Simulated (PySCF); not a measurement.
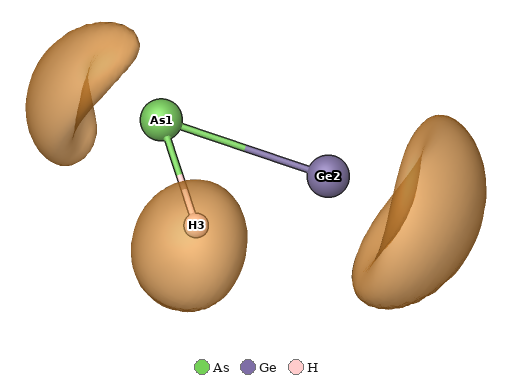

*AsGeH (SMILES [Ge]=[AsH]). Isosurface of the ELF at 0.85 (orange), seen at a tilt. Core shells and regions of very low density are left out.*

Geometry: BLYP-D3(BJ)/def2-SVP.

Theory: Gaussian-basis quantum chemistry of an isolated molecule with PySCF, energy and nuclear gradient, functional PBE0 (PySCF).

**What do the ELF domains correspond to?**

The ELF exceeds this value in one region around a hydrogen nucleus, one lobe on As, pointing away from the bonds (lone pairs) and one lobe on Ge, pointing away from the bonds (lone pairs).

Values along some short contacts:
Ge–As (2.28 Å): the ELF peaks at about 0.65 in the valence shell of As, 1.1 Å from its nucleus, and is about 0.65 at the midpoint. As–H (1.62 Å): the ELF climbs to about 1 towards the hydrogen, as it does in any bond to H.

The PySCF run behind this (3 atoms in its input) took 8.7 s of wall time on 2 threads of Intel Xeon Platinum 8259CL (Skylake/Cascade Lake). The host was shared, so the time is rough.
